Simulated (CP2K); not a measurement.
# SiHClF2 (SMILES F[SiH](F)Cl) at PBE0/TZV2P-MOLOPT-PBE0-GTH (core potential)

Aim: the vertical singlet–triplet gap of SiHClF2 at PBE0/TZV2P-MOLOPT-PBE0-GTH (core potential), from 2 runs. 

The results are computed with CP2K 2026.2.

3 further runs of the same task are left out: 2 that didn't finish, 1 set aside as unsound or not needed.

### 1 The molecule

SiHClF2: 5 atoms, total charge 0, spin state singlet. SMILES: `F[SiH](F)Cl`. Geometry: relaxed at PBE0-D4/def2-TZVP.

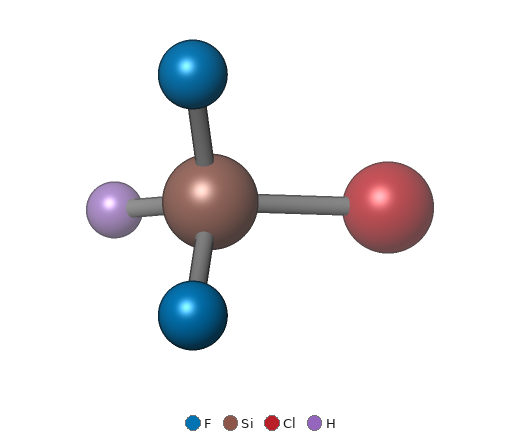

The structure, seen from a chosen angle (fluorine blue, silicon brown, chlorine red, hydrogen purple).

### 2 A single-point energy at PBE0/TZV2P-MOLOPT-PBE0-GTH (core potential)

File molecule.xyz:

```xyz
5

F     -0.339600    -0.621400     1.420100
Si     0.095900    -0.000200     0.037800
F     -0.033500     1.566800     0.156500
Cl    -1.157500    -0.656000    -1.401500
H      1.484600    -0.363000    -0.254200
```

File gas.inp:

```
&GLOBAL
   PROJECT_NAME gas
   RUN_TYPE ENERGY
   PRINT_LEVEL MEDIUM
&END GLOBAL

&FORCE_EVAL
   METHOD Quickstep
   &DFT
      BASIS_SET_FILE_NAME BASIS_MOLOPT_UZH
      BASIS_SET_FILE_NAME BASIS_ADMM_UZH
      POTENTIAL_FILE_NAME POTENTIAL_UZH
      &QS
         METHOD GPW
         EPS_DEFAULT 1.0E-10
      &END QS
      &MGRID
         CUTOFF 400
         REL_CUTOFF 50
         NGRIDS 4
      &END MGRID
      &POISSON
         PERIODIC NONE
         POISSON_SOLVER MULTIPOLE
      &END POISSON
      &SCF
         SCF_GUESS ATOMIC
         EPS_SCF 1.0E-06
         MAX_SCF 40
         &OT
            MINIMIZER DIIS
            PRECONDITIONER FULL_ALL
         &END OT
         &OUTER_SCF
            EPS_SCF 1.0E-06
            MAX_SCF 10
         &END OUTER_SCF
      &END SCF
      &XC
         &XC_FUNCTIONAL
            &PBE
               SCALE_X 0.75
               SCALE_C 1.0
            &END PBE
         &END XC_FUNCTIONAL
         &HF
            FRACTION 0.25
            &SCREENING
               EPS_SCHWARZ 1.0E-09
            &END SCREENING
            &MEMORY
               MAX_MEMORY 1050
            &END MEMORY
         &END HF
      &END XC
      &AUXILIARY_DENSITY_MATRIX_METHOD
         ADMM_TYPE ADMMS
         EXCH_CORRECTION_FUNC PBEX
      &END AUXILIARY_DENSITY_MATRIX_METHOD
      &PRINT
         &MOMENTS
            PERIODIC F
            REFERENCE COM
            MAX_MOMENT 1
         &END MOMENTS
         &MO_CUBES
            NLUMO 3
            NHOMO -1
            WRITE_CUBE F
         &END MO_CUBES
         &HIRSHFELD OFF
         &END HIRSHFELD
      &END PRINT
   &END DFT
   &SUBSYS
      &CELL
         ABC 9.6 9.2 9.8
         PERIODIC NONE
      &END CELL
      &TOPOLOGY
         COORD_FILE_NAME molecule.xyz
         COORD_FILE_FORMAT XYZ
         &CENTER_COORDINATES
         &END CENTER_COORDINATES
      &END TOPOLOGY
      &KIND F
         BASIS_SET ORB TZV2P-MOLOPT-PBE0-GTH-q7
         BASIS_SET AUX_FIT admm-tzp-q7
         POTENTIAL GTH-PBE0-q7
      &END KIND
      &KIND Si
         BASIS_SET ORB TZV2P-MOLOPT-PBE0-GTH-q4
         BASIS_SET AUX_FIT admm-tzp-q4
         POTENTIAL GTH-PBE0-q4
      &END KIND
      &KIND Cl
         BASIS_SET ORB TZV2P-MOLOPT-PBE0-GTH-q7
         BASIS_SET AUX_FIT admm-tzp-q7
         POTENTIAL GTH-PBE0-q7
      &END KIND
      &KIND H
         BASIS_SET ORB TZV2P-MOLOPT-PBE0-GTH-q1
         BASIS_SET AUX_FIT admm-tzp-q1
         POTENTIAL GTH-PBE0-q1
      &END KIND
   &END SUBSYS
&END FORCE_EVAL
```

Command:

```
$ OMP_NUM_THREADS=1 cp2k.psmp -i gas.inp > gas.out 2>&1
```

The program printed:

```text
CP2K| version string:                                       CP2K version 2026.2
[...]
 GLOBAL| Method name                                                        CP2K
[...]
 GLOBAL| Run type                                                         ENERGY
[...]
 DFT| Spin restricted Kohn-Sham (RKS) calculation                            RKS
 DFT| Multiplicity                                                             1
[...]
 DFT| Charge                                                                   0
[...]
 FUNCTIONAL| PBE:
 QS| Method:                                                                 GPW
[...]
 QS| Density cutoff [a.u.]:                                                200.0
[...]
 QS| Relative density cutoff [a.u.]:                                        25.0
[...]
                             - Atoms:                                          5
[...]
                             - Spherical basis functions:                    130
[...]
 Number of electrons:                                                         26
[...]
     1 OT DIIS     0.15E+00    2.9     0.12123585       -66.1362607336 -6.61E+01
[...]
    18 OT DIIS     0.15E+00    1.8     0.00000045       -68.0952005513 -9.83E-11
  *** SCF run converged in    18 steps ***
[...]
  Overlap energy of the core charge distribution:               0.00000005322502
  Self energy of the core charge distribution:               -176.18657114134714
  Core Hamiltonian energy:                                     46.91985138639475
  Hartree energy:                                              75.03275142380424
  Exchange-correlation energy:                                -10.64988554170199
  Hartree-Fock Exchange energy:                                -3.21134673165685
  Total energy:                                               -68.09520055128196
[...]
                     Mulliken Population Analysis
 #  Atom  Element  Kind  Atomic population                           Net charge
       1     F        1          7.339953                             -0.339953
       2     Si       2          3.019136                              0.980864
       3     F        1          7.339612                             -0.339612
       4     Cl       3          7.263809                             -0.263809
       5     H        4          1.037490                             -0.037490
 # Total charge                             26.000000                  0.000000
[...]
  Dipole moment [Debye]
    X=  0.1003670E+01 Y= -0.4696884E+00 Z= -0.5760199E+00  Total=      1.2489034
[...]
 WARNING : did not converge in ot_eigensolver
 number of iterations          299  exceeded maximum
 current gradient / target gradient   2.8510581807942854E-004  /    1.0000000000000001E-005
[...]
 HOMO - LUMO gap [eV] :   10.633742
 ENERGY| Total FORCE_EVAL ( QS ) energy [hartree]            -68.095200551281962
[...]
```

Wall time 36 s (1 thread of Arm Neoverse V2, shared host); peak memory 0.85 GiB.

### 3 The triplet at the same level

File run.inp:

```
&GLOBAL
  PROJECT run
  RUN_TYPE ENERGY
  PRINT_LEVEL MEDIUM
&END GLOBAL

&FORCE_EVAL
  METHOD QUICKSTEP
  &DFT
    BASIS_SET_FILE_NAME BASIS_MOLOPT_UZH
    BASIS_SET_FILE_NAME BASIS_ADMM_UZH
    POTENTIAL_FILE_NAME POTENTIAL_UZH
    MULTIPLICITY 3
    UKS T
    &QS
      METHOD GPW
      EPS_DEFAULT 1.0E-10
    &END QS
    &MGRID
      CUTOFF 400
      REL_CUTOFF 50
      NGRIDS 4
    &END MGRID
    &POISSON
      PERIODIC NONE
      POISSON_SOLVER MULTIPOLE
    &END POISSON
    &SCF
      SCF_GUESS ATOMIC
      EPS_SCF 1.0E-05
      MAX_SCF 40
      &OT
        MINIMIZER CG
        PRECONDITIONER FULL_ALL
      &END OT
      &OUTER_SCF
        EPS_SCF 1.0E-05
        MAX_SCF 5
      &END OUTER_SCF
    &END SCF
    &XC
      &XC_FUNCTIONAL
        &PBE
          SCALE_X 0.75
          SCALE_C 1.0
        &END PBE
      &END XC_FUNCTIONAL
      &HF
        FRACTION 0.25
        &SCREENING
          EPS_SCHWARZ 1.0E-09
        &END SCREENING
        &MEMORY
          MAX_MEMORY 1050
        &END MEMORY
      &END HF
    &END XC
    &AUXILIARY_DENSITY_MATRIX_METHOD
      ADMM_TYPE ADMMS
      EXCH_CORRECTION_FUNC PBEX
    &END AUXILIARY_DENSITY_MATRIX_METHOD
    &PRINT
      &MOMENTS
        PERIODIC F
        REFERENCE COM
        MAX_MOMENT 1
      &END MOMENTS
      &MO_CUBES
        NLUMO 2
        NHOMO -1
        WRITE_CUBE F
      &END MO_CUBES
      &HIRSHFELD OFF
      &END HIRSHFELD
    &END PRINT
  &END DFT
  &SUBSYS
    &CELL
      ABC 9.6 9.2 9.8
      PERIODIC NONE
    &END CELL
    &COORD
      F      4.296850     3.523200     6.310800
      Si     4.732350     4.144400     4.928500
      F      4.602950     5.711400     5.047200
      Cl     3.478950     3.488600     3.489200
      H      6.121050     3.781600     4.636500
    &END COORD
    &KIND F
      BASIS_SET ORB TZV2P-MOLOPT-PBE0-GTH-q7
      BASIS_SET AUX_FIT admm-tzp-q7
      POTENTIAL GTH-PBE0-q7
    &END KIND
    &KIND Si
      BASIS_SET ORB TZV2P-MOLOPT-PBE0-GTH-q4
      BASIS_SET AUX_FIT admm-tzp-q4
      POTENTIAL GTH-PBE0-q4
    &END KIND
    &KIND Cl
      BASIS_SET ORB TZV2P-MOLOPT-PBE0-GTH-q7
      BASIS_SET AUX_FIT admm-tzp-q7
      POTENTIAL GTH-PBE0-q7
    &END KIND
    &KIND H
      BASIS_SET ORB TZV2P-MOLOPT-PBE0-GTH-q1
      BASIS_SET AUX_FIT admm-tzp-q1
      POTENTIAL GTH-PBE0-q1
    &END KIND
  &END SUBSYS
&END FORCE_EVAL
```

Command:

```
$ OMP_NUM_THREADS=1 cp2k.psmp -i run.inp > run.out 2>&1
```

The program printed:

```text
CP2K| version string:                                       CP2K version 2026.2
[...]
 GLOBAL| Method name                                                        CP2K
[...]
 GLOBAL| Run type                                                         ENERGY
[...]
 DFT| Spin unrestricted (spin-polarized) Kohn-Sham calculation               UKS
 DFT| Multiplicity                                                             3
[...]
 DFT| Charge                                                                   0
[...]
 FUNCTIONAL| PBE:
 QS| Method:                                                                 GPW
[...]
 QS| Density cutoff [a.u.]:                                                200.0
[...]
 QS| Relative density cutoff [a.u.]:                                        25.0
[...]
                             - Atoms:                                          5
[...]
                             - Spherical basis functions:                    130
[...]
 Number of electrons:                                                         14
[...]
     1 OT CG       0.15E+00    5.6     0.05765310       -66.0706476789 -6.61E+01
[...]
     5 OT CG       0.37E+00    4.6     0.00000788       -67.7827399992 -1.14E-07
  *** SCF run converged in     5 steps ***
[...]
  Overlap energy of the core charge distribution:               0.00000005322502
  Self energy of the core charge distribution:               -176.18657114134714
  Core Hamiltonian energy:                                     47.22366957318502
  Hartree energy:                                              74.99842290535207
  Exchange-correlation energy:                                -10.62146487448611
  Hartree-Fock Exchange energy:                                -3.19679651517080
  Total energy:                                               -67.78273999924194
[...]
                     Mulliken Population Analysis
 #  Atom  Element  Kind  Atomic population (alpha,beta) Net charge  Spin moment
       1     F        1         3.676692     3.665184    -0.341876     0.011508
       2     Si       2         2.200869     1.306677     0.492455     0.894192
       3     F        1         3.676370     3.665013    -0.341383     0.011357
       4     Cl       3         3.825462     3.004090     0.170448     0.821373
       5     H        4         0.620606     0.359037     0.020357     0.261570
 # Total charge and spin       14.000000    12.000000    -0.000000     2.000000
[...]
  Dipole moment [Debye]
    X= -0.3022130E+00 Y= -0.6760325E+00 Z= -0.1213592E+01  Total=      1.4216744
[...]
 WARNING : did not converge in ot_eigensolver
 number of iterations          299  exceeded maximum
 current gradient / target gradient   1.6442522326179943E-004  /    1.0000000000000001E-005
[...]
 WARNING : did not converge in ot_eigensolver
 number of iterations          299  exceeded maximum
 current gradient / target gradient   1.7639911208522738E-003  /    1.0000000000000001E-005
[...]
 HOMO - LUMO gap [eV] :    2.593035
 ENERGY| Total FORCE_EVAL ( QS ) energy [hartree]            -67.782739999241940
[...]
```

Run time: 6.1 min. Hardware: 1 thread of Arm Neoverse V2, shared host; peak memory 1.1 GiB.

### 4 What came out

At PBE0/TZV2P-MOLOPT-PBE0-GTH (core potential):

```
                                        quantity         value
                           singlet: total energy  -68.09520 Eh
                          singlet: dipole moment        1.25 D
                            singlet: HOMO energy     -10.07 eV
                            singlet: LUMO energy       0.56 eV
                          singlet: HOMO–LUMO gap      10.63 eV
                           triplet: total energy  -67.78274 Eh
                          triplet: dipole moment        1.42 D
     triplet: HOMO energy (highest over α and β)      -1.90 eV
                                   triplet: ⟨S²⟩         2.006
vertical energy of the triplet above the singlet      8.502 eV
```

What this shows: At this shape the triplet lies 8.50 eV (820 kJ/mol) above the singlet.
